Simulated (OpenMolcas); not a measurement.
Multiconfigurational calculation: Cm⁴⁺ complex (part 2 of 2)

Continued. System: Cm⁴⁺ with 8 ligands (F; cube, 2.26 Å), neutralised by 8 outer point charges of +0.5 e, whose field is part of the energies. Method: state-averaged CASSCF, active space 6 electrons in the shell 5f, basis ANO-RCC-VDZP on the metal and ANO-RCC-VDZP on the ligands, DKH2 scalar Hamiltonian, spin-orbit coupling by RASSI with atomic mean-field integrals (OpenMolcas).

Log (extracts), continued:
```
--- RASSI ---
SPIN-FREE ENERGIES:
  (Shifted by EMIN (a.u.) =     -31989.2677664670)

 SF State       Relative EMIN(au)   Rel lowest level(eV)    D:o, cm**(-1)

     1             0.0000000000        0.0000000000              0.0000
     2             0.0151936807        0.4134411136           3334.6275
     3             0.0151936807        0.4134411136           3334.6275
     4             0.0151936807        0.4134411136           3334.6275
     5             0.0181998336        0.4952427012           3994.4018
     6             0.0181998336        0.4952427012           3994.4018
     7             0.0181998336        0.4952427012           3994.4018
     8             0.0979323284        2.6648744153          21493.6617
     9             0.0979323284        2.6648744153          21493.6617
    10             0.1006700635        2.7393719819          22094.5251
    11             0.1006700635        2.7393719819          22094.5251
    12             0.1006700635        2.7393719819          22094.5251
    13             0.1038200959        2.8250887307          22785.8773
    14             0.1038200959        2.8250887307          22785.8773
    15             0.1039289402        2.8280505342          22809.7658
    16             0.1039289402        2.8280505342          22809.7658
    17             0.1039289402        2.8280505342          22809.7658
    18             0.1051340584        2.8608434717          23074.2587
    19             0.1141369807        3.1058254667          25050.1718
    20             0.1141369807        3.1058254667          25050.1718
    21             0.1141369807        3.1058254667          25050.1718
    22             0.1146940793        3.1209848930          25172.4408
    23             0.1146940793        3.1209848930          25172.4408
    24             0.1146940793        3.1209848930          25172.4408
    25             0.1171189045        3.1869677479          25704.6284
    26             0.1171189045        3.1869677479          25704.6284
    27             0.1171189045        3.1869677479          25704.6284
    28             0.1180888520        3.2133613641          25917.5073
    29             0.1180888520        3.2133613641          25917.5073
    30             0.1209865187        3.2922108898          26553.4716
    31             0.1209865187        3.2922108898          26553.4716
    32             0.1209865187        3.2922108898          26553.4716
    33             0.1210302398        3.2934006016          26563.0673
    34             0.1210302398        3.2934006016          26563.0673
    35             0.1213740077        3.3027550034          26638.5156
    36             0.1213740077        3.3027550034          26638.5156
    37             0.1213740077        3.3027550034          26638.5156
    38             0.1262179045        3.4345641501          27701.6281
    39             0.1304702650        3.5502767745          28634.9133
    40             0.1304702650        3.5502767745          28634.9133
Eigenvalues of complex Hamiltonian:
   -----------------------------------
  (Shifted by EMIN (a.u.) =     -31989.2677664670)

 SO State       Relative EMIN(au)   Rel lowest level(eV)    D:o, cm**(-1)

     1            -0.0584578351        0.0000000000              0.0000
     2            -0.0472785165        0.3042047546           2453.5768
     3            -0.0472785165        0.3042047551           2453.5768
     4            -0.0472785165        0.3042047544           2453.5768
     5            -0.0347219084        0.6458874692           5209.4338
     6            -0.0347219084        0.6458874697           5209.4338
     7            -0.0347219084        0.6458874695           5209.4338
     8            -0.0295555757        0.7864705426           6343.3127
     9            -0.0295555757        0.7864705423           6343.3127
    10            -0.0202213770        1.0404670288           8391.9325
    11            -0.0202213770        1.0404670285           8391.9325
    12            -0.0202213770        1.0404670292           8391.9325
    13            -0.0192851819        1.0659421966           8597.4036
    14            -0.0192851819        1.0659421968           8597.4036
    15            -0.0192851819        1.0659421965           8597.4036
    16            -0.0158542580        1.1593023914           9350.4044
    17            -0.0151001503        1.1798227058           9515.9119
    18            -0.0067360750        1.4074207901          11351.6142
    19            -0.0067360750        1.4074207907          11351.6142
    20            -0.0067360750        1.4074207905          11351.6142
    21            -0.0057479984        1.4343077251          11568.4720
    22            -0.0057479984        1.4343077254          11568.4720
    23            -0.0057479984        1.4343077248          11568.4720
    24            -0.0026676554        1.5181281271          12244.5291
    25            -0.0026676554        1.5181281276          12244.5291
    26             0.0013705420        1.6280130776          13130.8110
    27             0.0013705420        1.6280130777          13130.8110
    28             0.0013705420        1.6280130776          13130.8110
    29             0.0045047637        1.7132995950          13818.6932
    30             0.0045047637        1.7132995955          13818.6932
    31             0.0045047637        1.7132995953          13818.6932
    32             0.0064631021        1.7665886977          14248.4988
    33             0.0064631022        1.7665886983          14248.4988
    34             0.0064631021        1.7665886981          14248.4988
    35             0.0066529903        1.7717558175          14290.1744
    36             0.0066529903        1.7717558171          14290.1744
    37             0.0111603498        1.8944073171          15279.4255
    38             0.0111603498        1.8944073176          15279.4255
    39             0.0111603498        1.8944073185          15279.4255
    40             0.0116128434        1.9067202950          15378.7363
    41             0.0116128434        1.9067202952          15378.7363
Weights of the five most important spin-orbit-free states for each spin-orbit state.

 SO State  Total energy (au)           Spin-free states, spin, and weights
 -------------------------------------------------------------------------------------------------------
    1        -0.058458       1 3.0  0.1561    4 3.0  0.0737    2 3.0  0.0737    3 3.0  0.0737    6 3.0  0.0682
    2        -0.047279       1 3.0  0.2136    5 3.0  0.1569    3 3.0  0.1159   10 2.0  0.0867    4 3.0  0.0776
    3        -0.047279       1 3.0  0.2136    7 3.0  0.1571    3 3.0  0.1112   12 2.0  0.0968    2 3.0  0.0842
    4        -0.047279       1 3.0  0.2136    6 3.0  0.1181    4 3.0  0.1178    2 3.0  0.1093    8 2.0  0.0733
    5        -0.034722       1 3.0  0.4587    6 3.0  0.1078    4 3.0  0.0923    5 3.0  0.0872    7 3.0  0.0685
    6        -0.034722       1 3.0  0.4587    7 3.0  0.1377    2 3.0  0.0936    6 3.0  0.0648    5 3.0  0.0609
    7        -0.034722       1 3.0  0.4587    5 3.0  0.1154    3 3.0  0.0949    6 3.0  0.0908    7 3.0  0.0573
    8        -0.029556       3 3.0  0.2051    4 3.0  0.1821    2 3.0  0.1820    6 3.0  0.0987    7 3.0  0.0884
    9        -0.029556       2 3.0  0.1975    4 3.0  0.1974    3 3.0  0.1744    5 3.0  0.1034    7 3.0  0.0789
   10        -0.020221       1 3.0  0.3782    4 3.0  0.1521    2 3.0  0.1217    7 3.0  0.0749    5 3.0  0.0704
   11        -0.020221       1 3.0  0.3782    4 3.0  0.1535    3 3.0  0.1092    6 3.0  0.0754    5 3.0  0.0750
   12        -0.020221       1 3.0  0.3782    3 3.0  0.1646    2 3.0  0.1410    7 3.0  0.0755    6 3.0  0.0699
```

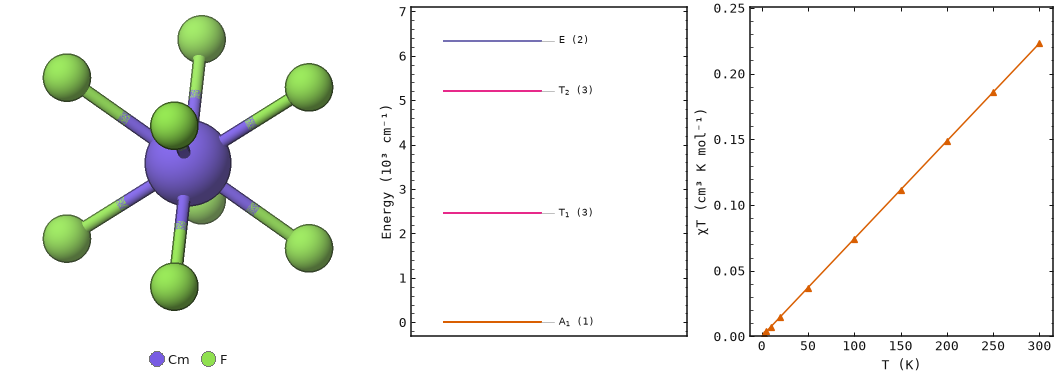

Fig. 1: Cm⁴⁺ (5f⁶) with 8 ligands, F⁻, at 2.26 Å (arrangement: cube, Oh), neutralised by outer point charges of +0.5 e, and its levels and susceptibility. Labels give the representation in O, Td, D4 or D3 as the site allows (double group for half-integer spin) where it could be assigned and, in brackets, the degeneracy; spin-free states, where drawn, share the zero of the spin-orbit levels. Powder susceptibility by Van Vleck's formula. The ground level is A₁, non-degenerate, 58 % from states of spin multiplicity 7 (of the 140 states of multiplicity 5, 88 enter the spin-orbit step). The next level lies at 2,450 cm⁻¹ (T₁). χT is close to 0 cm³ K mol⁻¹ at 2 K and 0.223 at 300 K, an effective moment of 1.34 μB. The active orbitals hold 96 to 99 % metal character (Löwdin), and the Mulliken charge of the metal is +2.92.

Input:
```
&GATEWAY
Coord
9

Cm 0.0 0.0 0.0
F 1.304812 1.304812 1.304812
F 1.304812 1.304812 -1.304812
F 1.304812 -1.304812 1.304812
F 1.304812 -1.304812 -1.304812
F -1.304812 1.304812 1.304812
F -1.304812 1.304812 -1.304812
F -1.304812 -1.304812 1.304812
F -1.304812 -1.304812 -1.304812
Basis=Cm.ANO-RCC-VDZP,F.ANO-RCC-VDZP
Group=XYZ
NoMove
AngMom=0.0 0.0 0.0
AMFI
RICD
XField
4 Angstrom 0
2.690453 2.690453 2.690453 0.500000
2.690453 2.690453 -2.690453 0.500000
2.690453 -2.690453 2.690453 0.500000
2.690453 -2.690453 -2.690453 0.500000
&SEWARD
&RASSCF
FileOrb=start.orb
Symmetry=1
Spin=7
nActEl=6 0 0
Inactive=41 42
Ras2=0 7
CIRoot=7 7 1
SDav=7
CIMx=300
Iter=150 100
PrWF=0.3
OrbListing=Nothing
MaxOrb=0
LevShft=1.0
>>> COPY $Project.JobIph JOB001
&RASSCF
FileOrb=start.orb
Symmetry=1
Spin=5
nActEl=6 0 0
Inactive=41 42
Ras2=0 7
CIRoot=140 140 1
SDav=140
CIMx=300
Iter=150 100
PrWF=0.3
OrbListing=Nothing
MaxOrb=0
CIOnly
LevShft=1.0
>>> COPY $Project.JobIph JOB002
&RASSCF
FileOrb=start.orb
Symmetry=1
Spin=3
nActEl=6 0 0
Inactive=41 42
Ras2=0 7
CIRoot=162 162 1
SDav=588
CIMx=300
Iter=150 100
PrWF=0.3
OrbListing=Nothing
MaxOrb=0
CIOnly
LevShft=1.0
>>> COPY $Project.JobIph JOB003
&RASSCF
FileOrb=start.orb
Symmetry=1
Spin=1
nActEl=6 0 0
Inactive=41 42
Ras2=0 7
CIRoot=162 162 1
SDav=490
CIMx=300
Iter=150 100
PrWF=0.3
OrbListing=Nothing
MaxOrb=0
CIOnly
LevShft=1.0
>>> COPY $Project.JobIph JOB004
&RASSI
NrOfJobIphs=3 7 88 75
1 2 3 4 5 6 7
1 2 3 4 5 6 7 8 9 10 11 12 13 14 15 16 17 18 19 20 21 22 23 24 25 26 27
28 29 30 31 32 33 34 35 36 37 38 39 40 41 42 43 44 45 46 47 48 49 50 51
52 53 54 55 56 57 58 59 60 61 62 63 64 65 66 67 68 69 70 71 72 73 74 75
76 77 78 79 80 81 82 83 84 85 86 87 88
1 2 3 4 5 6 7 8 9 10 11 12 13 14 15 16 17 18 19 20 21 22 23 24 25 26 27
28 29 30 31 32 33 34 35 36 37 38 39 40 41 42 43 44 45 46 47 48 49 50 51
52 53 54 55 56 57 58 59 60 61 62 63 64 65 66 67 68 69 70 71 72 73 74 75
IphNames
JOB001
JOB002
JOB003
EJob
SpinOrbit
DIPRint=1.0
SOCoupling=1000.0
Subsets=2
Property=9
'ANGMOM' 1 'ANGMOM' 2 'ANGMOM' 3 'MLTPL  1' 1 'MLTPL  1' 2 'MLTPL  1' 3
'AMFI' 1 'AMFI' 2 'AMFI' 3
SOProperty=3
'ANGMOM' 1 'ANGMOM' 2 'ANGMOM' 3
```

The file start.orb holds starting orbitals from an earlier step. A driver script formed the levels outside the program, from RASSI's spin-orbit matrix and the active-space energies, averaged over the components of each term or state.

Launched with:
```bash
OMP_NUM_THREADS=1 MOLCAS_MEM=2457 MOLCAS_PROJECT=a pymolcas a.inp > a.log  # once for each step of the input, in one work folder
```

Key numbers:

- outcome: converged
- energy of the lowest spin-free term: −31989.26777 hartree
- energy of the lowest spin-orbit level: −31989.32622 hartree
- largest spread among components of a term: 0.0 cm⁻¹
- hardware: 1 thread of Intel Xeon (Granite Rapids), 16 GiB of memory available, shared host
- wall time: 2 min

Notes:

Without dynamic correlation the splittings between terms come out too large, often by 20 to 50 %. Limits: high states of lower spin cut, order of 5f levels may be wrong; covalent bonds, ligand orbitals missing from the active space; distances are set from ionic radii, not optimised; spin-free states above about 42,000 cm⁻¹ are left out of the spin-orbit step.
